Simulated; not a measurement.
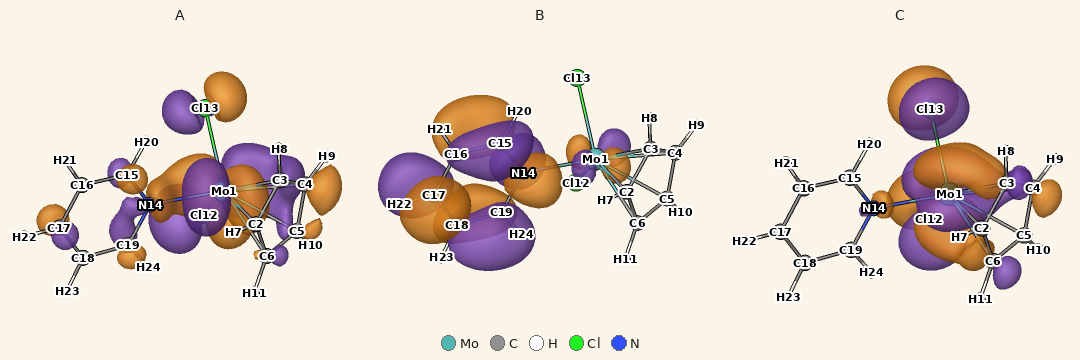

The picture shows: C10H10Cl2MoN (MoCpCl2(py)) (quartet). Three frontier orbitals at ±0.08 Å⁻³ᐟ² (orange and purple are the two phases), in no order.

Geometry: r2SCAN-D4/def2-SVP; core potentials replace the inner electrons of Mo.

Level of theory: UKS PBE0-D4/def2-TZVP.

Input file:

```
crystal:
  periodic: [false, false, false]
  atoms:
    - {symbol: Mo, position_ang: [0.643686, 1.227902, 0.244466]}
    - {symbol: C, position_ang: [-0.144330, 0.255101, 2.214535]}
    - {symbol: C, position_ang: [-0.426638, 1.649176, 2.282657]}
    - {symbol: C, position_ang: [0.824108, 2.348092, 2.288187]}
    - {symbol: C, position_ang: [1.867310, 1.379978, 2.231748]}
    - {symbol: C, position_ang: [1.277208, 0.080684, 2.191842]}
    - {symbol: H, position_ang: [-0.886012, -0.545356, 2.183330]}
    - {symbol: H, position_ang: [-1.415438, 2.108180, 2.299675]}
    - {symbol: H, position_ang: [0.951723, 3.430966, 2.305256]}
    - {symbol: H, position_ang: [2.935164, 1.595082, 2.182618]}
    - {symbol: H, position_ang: [1.814141, -0.867978, 2.152427]}
    - {symbol: Cl, position_ang: [2.609739, 1.202279, -1.100464]}
    - {symbol: Cl, position_ang: [-0.579484, 2.872062, -0.972309]}
    - {symbol: N, position_ang: [-0.212315, -0.319266, -1.040617]}
    - {symbol: C, position_ang: [-1.513791, -0.280588, -1.401493]}
    - {symbol: C, position_ang: [-2.117088, -1.319341, -2.104827]}
    - {symbol: C, position_ang: [-1.355279, -2.437196, -2.455807]}
    - {symbol: C, position_ang: [-0.004722, -2.464781, -2.098513]}
    - {symbol: C, position_ang: [0.532536, -1.388401, -1.398141]}
    - {symbol: H, position_ang: [-2.053488, 0.631449, -1.129183]}
    - {symbol: H, position_ang: [-3.172310, -1.240824, -2.377558]}
    - {symbol: H, position_ang: [-1.803914, -3.268154, -3.007549]}
    - {symbol: H, position_ang: [0.638295, -3.307168, -2.365481]}
    - {symbol: H, position_ang: [1.590891, -1.341899, -1.124819]}
basis:
  gaussian: {orbitals: def2-TZVP, fitting: {mean_field: def2-universal-jkfit}, initial_orbitals: start.molden}
magnetization: {spin_polarized: true, initial_magnetization: 3}
hamiltonian: {xc: pbe0, dispersion: d4}
scf: {omitted_lower_state_checks: [starts]}
output: {orbitals: {seedname: orbitals}}
```

Run with:

```sh
dft run in.yaml --threads 2 --pin off --events-out ev --progress --plain --max-ram 32768MiB --backend cuda --devices 0, --max-vram 18GiB
```

### Order the three orbitals by energy and name them. All are α orbitals.

A is the HOMO−1 (α) (−5.84 eV). It lies mainly on Mo1 (about 55 %), Cl12 (about 15 %) and Cl13 (about 5 %). C is the HOMO (α) (−5.29 eV). By Hirshfeld shares it lies mainly on Mo1 (about 55 %), Cl13 (about 15 %) and Cl12 (about 15 %). B is the LUMO (α) (−1.91 eV). Its weight (Hirshfeld) is mainly on C17 (about 25 %), N14 (about 20 %), C15 (about 10 %), C19 (about 10 %), C18 (about 10 %) and C16 (about 10 %).

### What is the gap between the highest occupied and lowest empty α orbitals?

3.38 eV between the orbital energies.

Cost: the PBE0-D4/def2-TZVP single point behind this (24 atoms in its input) needed 15 s (wall time) on one NVIDIA H100 GPU, with 2 threads of AMD EPYC 7R13. The host and GPU were shared, and the program was a development build.
